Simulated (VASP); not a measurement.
## Geometry relaxation of YAlRh (part 1 of 4)

System: YAlRh (Pnma, 12 atoms in the cell).
Method: Kohn-Sham DFT of a periodic cell, PBE with D3(BJ), VASP PAW PBE potentials, recommended, no spin polarisation (VASP 6.6.1).

The structure was built on a prototype by a generator; it need not be a known phase.

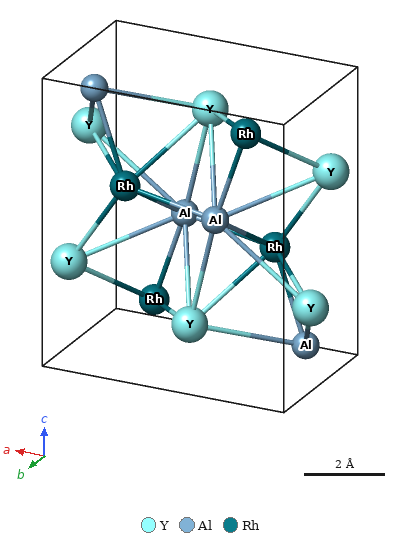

**Figure 1.** The input geometry (ball-and-stick view of the cell of the calculation, seen at an oblique angle).

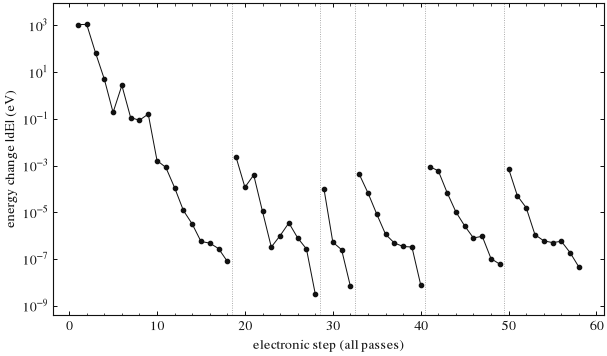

**Figure 2.** Convergence of the self-consistent field: energy change |dE| against the electronic step. Each stretch between dotted lines is the SCF of one geometry step of a relaxation. The 6 ionic steps take 4 to 18 electronic steps each. The density is held fixed in the first few steps, and dE rises again when its update begins.

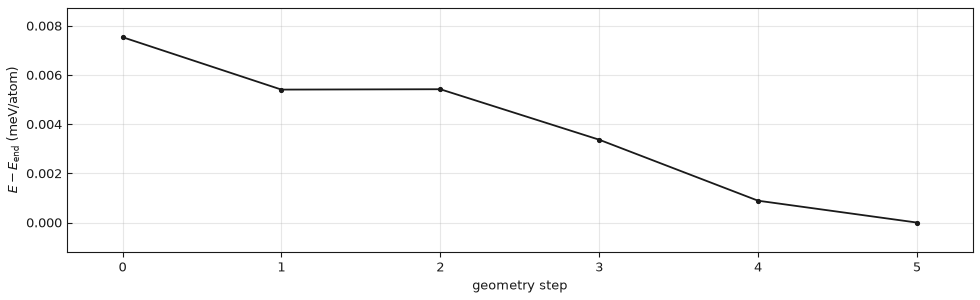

**Figure 3.** Progress of the relaxation, step by step (steps are counted from 0). The atoms keep their places relative to the cell (all moves are under 0.005 Å). The space group stays Pnma (No. 62). Over 5 geometry steps the energy falls by next to nothing (0.0 meV per atom). Largest force component: 0.0072 eV/Å at the start, 0.0029 eV/Å at the end.

These pictures come from the run below.

INCAR
```
SYSTEM = YAlRh
ALGO = Normal
EDIFF = 1E-7
EDIFFG = -0.005
ENCUT = 600
GGA = PE
IBRION = 2
ISIF = 3
ISMEAR = 1
IVDW = 12
KPAR = 4
LASPH = .TRUE.
LCHARG = .FALSE.
LREAL = .FALSE.
LWAVE = .FALSE.
NELM = 80
NSW = 90
PREC = Accurate
SIGMA = 0.1
```

KPOINTS
```
k-points
0
G
  6 10 6
  0 0 0
```

POSCAR
```
YAlRh                                   
1.0
    6.7894684583     -0.0000000000      0.0000000000
    0.0000000000      4.1848217519      0.0000000000
    0.0000000000      0.0000000000      7.8684478581
  Y               Al              Rh            
     4     4     4
Direct
     0.5340135095829655    0.2500000000000000    0.8189774363166457
     0.4659864904170345    0.7500000000000000    0.1810225636833545
     0.9659864904170345    0.7500000000000000    0.3189774363166457
     0.0340135095829654    0.2500000000000000    0.6810225636833543
     0.6389966028983236    0.2500000000000000    0.4389576949826997
     0.3610033971016766    0.7500000000000000    0.5610423050173006
     0.8610033971016764    0.7500000000000000    0.9389576949826994
     0.1389966028983234    0.2500000000000000    0.0610423050173005
     0.7661412382198702    0.2500000000000000    0.1188717901520169
     0.2338587617801297    0.7500000000000000    0.8811282098479829
     0.7338587617801298    0.7500000000000000    0.6188717901520171
     0.2661412382198703    0.2500000000000000    0.3811282098479831
```

Command:
```bash
cat potpaw_PBE.64/Y_sv/POTCAR potpaw_PBE.64/Al/POTCAR potpaw_PBE.64/Rh_pv/POTCAR > POTCAR
mpirun -np 4 vasp_std > vasp.out
```

OSZICAR
```
N       E                     dE             d eps       ncg     rms          rms(c)
DAV:   1     0.108769000920E+04    0.10877E+04   -0.68390E+04 13832   0.188E+03
DAV:   2    -0.108447677826E+02   -0.10985E+04   -0.10684E+04 14022   0.503E+02
DAV:   3    -0.784203848859E+02   -0.67576E+02   -0.65680E+02 18424   0.980E+01
DAV:   4    -0.834580668207E+02   -0.50377E+01   -0.50014E+01 19835   0.192E+01
DAV:   5    -0.836463219697E+02   -0.18826E+00   -0.18816E+00 17938   0.390E+00    0.633E+01
DAV:   6    -0.809514477781E+02    0.26949E+01   -0.52699E+00 15346   0.838E+00    0.427E+01
DAV:   7    -0.808387966693E+02    0.11265E+00   -0.68993E+00 18397   0.835E+00    0.632E+00
DAV:   8    -0.807516978460E+02    0.87099E-01   -0.31631E+00 14603   0.566E+00    0.491E+00
DAV:   9    -0.805918958109E+02    0.15980E+00   -0.10851E+00 14744   0.450E+00    0.103E+00
DAV:  10    -0.805902632934E+02    0.16325E-02   -0.51922E-02 15626   0.827E-01    0.855E-01
DAV:  11    -0.805894304924E+02    0.83280E-03   -0.10399E-02 14630   0.449E-01    0.535E-01
DAV:  12    -0.805893176417E+02    0.11285E-03   -0.13591E-03 16816   0.155E-01    0.110E-01
DAV:  13    -0.805893057352E+02    0.11907E-04   -0.23776E-04 15307   0.498E-02    0.345E-02
DAV:  14    -0.805893025843E+02    0.31508E-05   -0.34547E-05 14418   0.194E-02    0.958E-03
DAV:  15    -0.805893020224E+02    0.56190E-06   -0.33865E-06 17568   0.564E-03    0.367E-03
DAV:  16    -0.805893015460E+02    0.47646E-06   -0.39242E-07 12593   0.211E-03    0.210E-03
DAV:  17    -0.805893018243E+02   -0.27838E-06   -0.48415E-08  8053   0.109E-03    0.532E-04
DAV:  18    -0.805893017458E+02    0.78513E-07   -0.83420E-09  7847   0.389E-04
   1 F= -.85966701E+02 E0= -.85967511E+02  d E =-.859667E+02
       N       E                     dE             d eps       ncg     rms          rms(c)
DAV:   1    -0.805870719164E+02    0.22299E-02   -0.14816E-02 14000   0.860E-01    0.220E-01
DAV:   2    -0.805869543913E+02    0.11753E-03   -0.77605E-03 14606   0.386E-01    0.170E-01
DAV:   3    -0.805865604358E+02    0.39396E-03   -0.18962E-03 14573   0.192E-01    0.468E-02
DAV:   4    -0.805865496232E+02    0.10813E-04   -0.13981E-04 17008   0.382E-02    0.380E-02
DAV:   5    -0.805865499463E+02   -0.32306E-06   -0.60346E-05 19315   0.218E-02    0.373E-02
DAV:   6    -0.805865509382E+02   -0.99187E-06   -0.62269E-06 14813   0.796E-03    0.282E-02
DAV:   7    -0.805865544366E+02   -0.34984E-05   -0.12561E-06 16304   0.389E-03    0.153E-02
DAV:   8    -0.805865552356E+02   -0.79898E-06   -0.73106E-07 13798   0.291E-03    0.756E-03
DAV:   9    -0.805865555041E+02   -0.26856E-06   -0.54680E-08  7589   0.104E-03    0.397E-03
DAV:  10    -0.805865555074E+02   -0.32196E-08   -0.19556E-08  7494   0.566E-04
   2 F= -.85966726E+02 E0= -.85967545E+02  d E =-.255920E-04
       N       E                     dE             d eps       ncg     rms          rms(c)
DAV:   1    -0.805864589885E+02    0.96516E-04   -0.18201E-05 13945   0.302E-02    0.833E-03
DAV:   2    -0.805864584630E+02    0.52547E-06   -0.99033E-06 14069   0.137E-02    0.580E-03
DAV:   3    -0.805864582143E+02    0.24877E-06   -0.25711E-06 13879   0.707E-03    0.147E-03
DAV:   4    -0.805864582075E+02    0.67994E-08   -0.15981E-07  8187   0.148E-03
   3 F= -.85966726E+02 E0= -.85967546E+02  d E =-.254154E-04
       N       E                     dE             d eps       ncg     rms          rms(c)
DAV:   1    -0.805868876935E+02   -0.42948E-03   -0.94228E-03 16288   0.819E-01    0.388E-02
DAV:   2    -0.805869549263E+02   -0.67233E-04   -0.90610E-04 13506   0.154E-01    0.269E-02
DAV:   3    -0.805869466095E+02    0.83168E-05   -0.43028E-05 16019   0.318E-02    0.119E-02
DAV:   4    -0.805869454669E+02    0.11426E-05   -0.45608E-06 16713   0.881E-03    0.642E-03
DAV:   5    -0.805869449844E+02    0.48256E-06   -0.12859E-06 18400   0.362E-03    0.479E-03
DAV:   6    -0.805869446421E+02    0.34222E-06   -0.23754E-07 10391   0.186E-03    0.217E-03
DAV:   7    -0.805869443171E+02    0.32500E-06   -0.82462E-08  7329   0.122E-03    0.354E-04
DAV:   8    -0.805869443094E+02    0.77434E-08   -0.37585E-08  7209   0.699E-04
   4 F= -.85966751E+02 E0= -.85967576E+02  d E =-.246291E-04
       N       E                     dE             d eps       ncg     rms          rms(c)
DAV:   1    -0.805878481317E+02   -0.90381E-03   -0.84806E-02 16220   0.246E+00    0.118E-01
DAV:   2    -0.805884434729E+02   -0.59534E-03   -0.81566E-03 13408   0.463E-01    0.799E-02
DAV:   3    -0.805883735737E+02    0.69899E-04   -0.38993E-04 15966   0.958E-02    0.346E-02
DAV:   4    -0.805883631746E+02    0.10399E-04   -0.40940E-05 16860   0.263E-02    0.193E-02
DAV:   5    -0.805883605662E+02    0.26084E-05   -0.11373E-05 19431   0.109E-02    0.143E-02
DAV:   6    -0.805883597739E+02    0.79229E-06   -0.21913E-06 18033   0.520E-03    0.637E-03
DAV:   7    -0.805883588377E+02    0.93619E-06   -0.86391E-07 15888   0.323E-03    0.166E-03
DAV:   8    -0.805883587345E+02    0.10323E-06   -0.16469E-07  9153   0.159E-03    0.444E-04
DAV:   9    -0.805883586745E+02    0.59938E-07   -0.23727E-08  7289   0.695E-04
   5 F= -.85966780E+02 E0= -.85967624E+02  d E =-.544038E-04
       N       E                     dE             d eps       ncg     rms          rms(c)
DAV:   1    -0.805876295508E+02    0.72918E-03   -0.93230E-03 15763   0.806E-01    0.536E-02
DAV:   2    -0.805876799781E+02   -0.50427E-04   -0.10496E-03 13803   0.168E-01    0.372E-02
DAV:   3    -0.805876643177E+02    0.15660E-04   -0.93353E-05 14919   0.463E-02    0.159E-02
DAV:   4    -0.805876632237E+02    0.10940E-05   -0.59468E-06 16307   0.909E-03    0.875E-03
DAV:   5    -0.805876626239E+02    0.59980E-06   -0.31920E-06 19604   0.606E-03    0.391E-03
DAV:   6    -0.805876631249E+02   -0.50096E-06   -0.59885E-07 15610   0.246E-03    0.310E-03
DAV:   7    -0.805876636977E+02   -0.57285E-06   -0.20141E-07  9601   0.139E-03    0.179E-03
DAV:   8    -0.805876638835E+02   -0.18578E-06   -0.68136E-08  7224   0.102E-03    0.675E-04
DAV:   9    -0.805876639285E+02   -0.44969E-07   -0.23513E-08  7099   0.600E-04
   6 F= -.85966791E+02 E0= -.85967640E+02  d E =-.106621E-04
```

Parts of OUTCAR
```
SYSTEM = YAlRh
   EDIFF = 1E-7
   EDIFFG = -0.005
   ENCUT = 600
   GGA = PE
   IBRION = 2
   ISIF = 3
   ISMEAR = 1
   IVDW = 12
   LASPH = .TRUE.
   LREAL = .FALSE.
   NELM = 80
   NSW = 90
   PREC = Accurate
 IVDW          = 12
 VDW_S6        =  1.00000000  s6, scaling of the dipole-dipole dispersion
 VDW_S8        =  0.78750002  s8, scaling of the dipole-quadrupole dispersion
 VDW_A1        =  0.42890000  a1, scaling of the critical radii
 VDW_A2        =  4.44070005  a2, offset of the critical radii
 VDW_RADIUS    = 50.20216178  two-body interaction cutoff (in Angstroms)
 VDW_CNRADIUS  = 21.16708996  CN, coordination number cutoff (in Angstroms)

 ion  position               nearest neighbor table
   1  0.534  0.250  0.819-   9 2.84  11 2.95  11 2.95  10 2.96  10 2.96   5 3.07   6 3.14   6 3.14
                             7 3.19   7 3.19   8 3.29   4 3.56   4 3.56   2 3.56   2 3.56
   2  0.466  0.750  0.181-  10 2.84  12 2.95  12 2.95   9 2.96   9 2.96   6 3.07   5 3.14   5 3.14
                             8 3.19   8 3.19   7 3.29   3 3.56   3 3.56   1 3.56   1 3.56
   3  0.966  0.750  0.319-  11 2.84   9 2.95   9 2.95  12 2.96  12 2.96   7 3.07   8 3.14   8 3.14
                             5 3.19   5 3.19   6 3.29   2 3.56   2 3.56   4 3.56   4 3.56
   4  0.034  0.250  0.681-  12 2.84  10 2.95  10 2.95  11 2.96  11 2.96   8 3.07   7 3.14   7 3.14
                             6 3.19   6 3.19   5 3.29   1 3.56   1 3.56   3 3.56   3 3.56
   5  0.639  0.250  0.439-  12 2.57  11 2.61  11 2.61   9 2.66   6 2.98   6 2.98   1 3.07   2 3.14
                             2 3.14   3 3.19   3 3.19   4 3.29
   6  0.361  0.750  0.561-  11 2.57  12 2.61  12 2.61  10 2.66   5 2.98   5 2.98   2 3.07   1 3.14
                             1 3.14   4 3.19   4 3.19   3 3.29
   7  0.861  0.750  0.939-  10 2.57   9 2.61   9 2.61  11 2.66   8 2.98   8 2.98   3 3.07   4 3.14
                             4 3.14   1 3.19   1 3.19   2 3.29
   8  0.139  0.250  0.061-   9 2.57  10 2.61  10 2.61  12 2.66   7 2.98   7 2.98   4 3.07   3 3.14
                             3 3.14   2 3.19   2 3.19   1 3.29
   9  0.766  0.250  0.119-   8 2.57   7 2.61   7 2.61   5 2.66   1 2.84   3 2.95   3 2.95   2 2.96
                             2 2.96
  10  0.234  0.750  0.881-   7 2.57   8 2.61   8 2.61   6 2.66   2 2.84   4 2.95   4 2.95   1 2.96
                             1 2.96
  11  0.734  0.750  0.619-   6 2.57   5 2.61   5 2.61   7 2.66   3 2.84   1 2.95   1 2.95   4 2.96
                             4 2.96
  12  0.266  0.250  0.381-   5 2.57   6 2.61   6 2.61   8 2.66   4 2.84   2 2.95   2 2.95   3 2.96
                             3 2.96

  LATTYP: Found a simple orthorhombic cell.
 ALAT       =     4.1848217519
 B/A-ratio  =     1.6224032613
 C/A-ratio  =     1.8802348880

  Lattice vectors:

 A1 = (   0.0000000000,  -4.1848217519,   0.0000000000)
 A2 = (   6.7894684583,   0.0000000000,   0.0000000000)
 A3 = (   0.0000000000,   0.0000000000,   7.8684478581)

Analysis of symmetry for initial positions (statically):
=====================================================================
 Subroutine PRICEL returns:
 Original cell was already a primitive cell.

 Routine SETGRP: Setting up the symmetry group for a
 simple orthorhombic supercell.

 Subroutine GETGRP returns: Found  8 space group operations
 (whereof  2 operations were pure point group operations)
 out of a pool of  8 trial point group operations.

The static configuration has the point symmetry S_2 .
 The point group associated with its full space group is D_2h.

Analysis of symmetry for dynamics (positions and initial velocities):
=====================================================================
 Subroutine PRICEL returns:
 Original cell was already a primitive cell.

 Routine SETGRP: Setting up the symmetry group for a
 simple orthorhombic supercell.

 Subroutine GETGRP returns: Found  8 space group operations
 (whereof  2 operations were pure point group operations)
 out of a pool of  8 trial point group operations.

The dynamic configuration has the point symmetry S_2 .
 The point group associated with its full space group is D_2h.

 Subroutine INISYM returns: Found  8 space group operations
 (whereof  2 operations are pure point group operations),
 and found     1 'primitive' translations

----------------------------------------------------------------------------------------

                                     Primitive cell

  volume of cell :     223.5640

  direct lattice vectors                    reciprocal lattice vectors
     6.789468458  0.000000000  0.000000000     0.147286935  0.000000000  0.000000000
     0.000000000  4.184821752  0.000000000     0.000000000  0.238958804  0.000000000
     0.000000000  0.000000000  7.868447858     0.000000000  0.000000000  0.127089868

  length of vectors
     6.789468458  4.184821752  7.868447858     0.147286935  0.238958804  0.127089868

  position of ions in fractional coordinates (direct lattice)
     0.534013510  0.250000000  0.818977436
     0.465986490  0.750000000  0.181022564
     0.965986490  0.750000000  0.318977436
     0.034013510  0.250000000  0.681022564
     0.638996603  0.250000000  0.438957695
     0.361003397  0.750000000  0.561042305
     0.861003397  0.750000000  0.938957695
     0.138996603  0.250000000  0.061042305
     0.766141238  0.250000000  0.118871790
     0.233858762  0.750000000  0.881128210
     0.733858762  0.750000000  0.618871790
     0.266141238  0.250000000  0.381128210

  ion indices of the primitive-cell ions
   primitive index   ion index
                 1           1
                 2           2
                 3           3
                 4           4
                 5           5
                 6           6
                 7           7
                 8           8
                 9           9
                10          10
                11          11
                12          12

----------------------------------------------------------------------------------------

 KPOINTS: k-points

Automatic generation of k-mesh.
 Grid dimensions read from file:
 generate k-points for:    6   10    6

 Generating k-lattice:

  Cartesian coordinates                     Fractional coordinates (reciprocal lattice)
     0.024547823  0.000000000  0.000000000     0.166666667  0.000000000  0.000000000
     0.000000000  0.023895880  0.000000000     0.000000000  0.100000000  0.000000000
     0.000000000  0.000000000  0.021181645     0.000000000  0.000000000  0.166666667

  Length of vectors
     0.024547823  0.023895880  0.021181645

  Shift w.r.t. Gamma in fractional coordinates (k-lattice)
     0.000000000  0.000000000  0.000000000

 Subroutine IBZKPT returns following result:
 ===========================================

 Found     96 irreducible k-points:

 Following reciprocal coordinates:
            Coordinates               Weight
  0.000000  0.000000  0.000000      1.000000
  0.166667  0.000000  0.000000      2.000000
  0.333333  0.000000  0.000000      2.000000
  0.500000  0.000000  0.000000      1.000000
  0.000000  0.100000  0.000000      2.000000
  0.166667  0.100000  0.000000      4.000000
  0.333333  0.100000  0.000000      4.000000
  0.500000  0.100000  0.000000      2.000000
  0.000000  0.200000  0.000000      2.000000
  0.166667  0.200000  0.000000      4.000000
  0.333333  0.200000  0.000000      4.000000
  0.500000  0.200000  0.000000      2.000000
  0.000000  0.300000  0.000000      2.000000
  0.166667  0.300000  0.000000      4.000000
  0.333333  0.300000  0.000000      4.000000
  0.500000  0.300000  0.000000      2.000000
  0.000000  0.400000  0.000000      2.000000
  0.166667  0.400000  0.000000      4.000000
  0.333333  0.400000  0.000000      4.000000
  0.500000  0.400000  0.000000      2.000000
  0.000000  0.500000  0.000000      1.000000
  0.166667  0.500000  0.000000      2.000000
  0.333333  0.500000  0.000000      2.000000
  0.500000  0.500000  0.000000      1.000000
 [... further k-points ...]
   k-points           NKPTS =     96   k-points in BZ     NKDIM =     96   number of bands    NBANDS=     69
   number of dos      NEDOS =    301   number of ions     NIONS =     12
   total plane-waves  NPLWV = 124416
   dimension x,y,z NGX =    54 NGY =   36 NGZ =   64
   dimension x,y,z NGXF=   108 NGYF=   72 NGZF=  128
   ions per type =               4   4   4
   NGX,Y,Z   is equivalent  to a cutoff of  13.22, 14.30, 13.52 a.u.
   NGXF,Y,Z  is equivalent  to a cutoff of  26.44, 28.60, 27.04 a.u.
 SYSTEM =  YAlRh
   PREC   = accura    normal or accurate (medium, high low for compatibility)
   ISTART =      0    job   : 0-new  1-cont  2-samecut
   ICHARG =      2    charge: 1-file 2-atom 10-const
   ISPIN  =      1    spin polarized calculation?
   LNONCOLLINEAR =      F non collinear calculations
   LSORBIT =      F    spin-orbit coupling
   LASPH  =      T    aspherical Exc in radial PAW
   ENCUT  =  600.0 eV  44.10 Ry    6.64 a.u.  13.56  8.36 15.72*2*pi/ulx,y,z
   NELM   =     80;   NELMIN=  2; NELMDL= -5     # of ELM steps
   EDIFF  = 0.1E-06   stopping-criterion for ELM
   LREAL  =      F    real-space projection
   EDIFFG = -.5E-02   stopping-criterion for IOM
   NSW    =     90    number of steps for IOM
   IBRION =      2    ionic relax: 0-MD 1-quasi-New 2-CG
   NFREE  =      1    steps in history (QN), initial steepest desc. (CG)
   ISIF   =      3    stress and relaxation
   ISYM   =      2    0-nonsym 1-usesym 2-fastsym
   POTIM  = 0.5000    time-step for ionic-motion
   TEBEG  =    0.0;   TEEND  =   0.0 temperature during run
   PSTRESS=    0.0 pullay stress
   NELECT =     116.0000    total number of electrons
   NUPDOWN=      -1.0000    fix difference up-down
   EMIN   =  10.00;   EMAX   =-10.00  energy-range for DOS
   EFERMI =   0.00;   METHOD = LEGACY
   ISMEAR =     1;   SIGMA  =   0.10  broadening in eV -4-tet -1-fermi 0-gaus
   EFERMI_NEDOS =   21; number of points for ismear=-14 and -15
   IALGO  =     38    algorithm
   IMIX   =      4    mixing-type and parameters
     AMIX     =   0.40;   BMIX     =  1.00
     AMIX_MAG =   1.60;   BMIX_MAG =  1.00
  volume/ion in A,a.u.               =      18.63       125.72
  Fermi-wavevector in a.u.,A,eV,Ry     =   1.315508  2.485950 23.545723  1.730562
  Thomas-Fermi vector in A             =   2.445686
   LORBIT       =      0    0 simple, 1 ext, 2 COOP (PROOUT), +10 PAW based schemes
   GGA     = PE    functional components
   LHFCALC =     F    Hartree Fock is set to
   AEXX    =    0.0000 exact exchange contribution
   IVDW    =    12    specifies the selected vdW correction
   LEPSILON=     F    determine dielectric tensor
   LRPA    =     F    only Hartree local field effects (RPA)
 conjugate gradient relaxation of ions
 non-spin polarized calculation
 Methfessel and Paxton  Order N= 1 SIGMA  =   0.10
  energy-cutoff  :      600.00
  volume of cell :      223.56
 maximum number of plane-waves:      7504
   NGX = 27   NGY = 17   NGZ = 31
```

The PBE+D3(BJ) cell relaxation behind this (12 atoms in its input) needed 22 min on 4 MPI ranks of AMD EPYC 9R45 (Zen 5). The host was shared with other jobs.
